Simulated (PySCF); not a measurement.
```xyz
2

Ac    0.0000    0.0000   -0.1173
N     0.0000    0.0000    1.9017
```

The calculation used PySCF 2.14.0, PBE0/ANO-RCC-VDZP, spin-free X2C-1e, Gaussian nucleus, at a bond length of 2.019 Å.

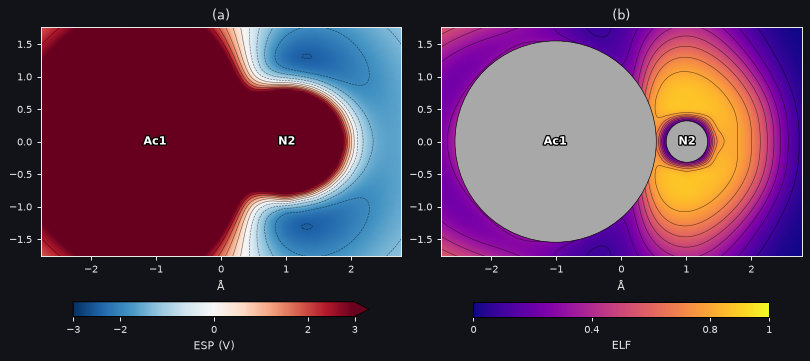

AcN (triplet). (a) electrostatic potential; (b) electron localisation function on a plane that holds the molecular axis. Grey discs cover the atomic cores in the ELF map.

Interpret the plot.

Atoms in the plane: Ac and N. Ac–N (2.02 Å): the ELF peaks at about 0.70 in the valence shell of N, 0.5 Å from its nucleus, and drops to about 0.35 between the two atoms. Outside the dense part of the molecule the potential is most negative (−2.5 V) near N2.
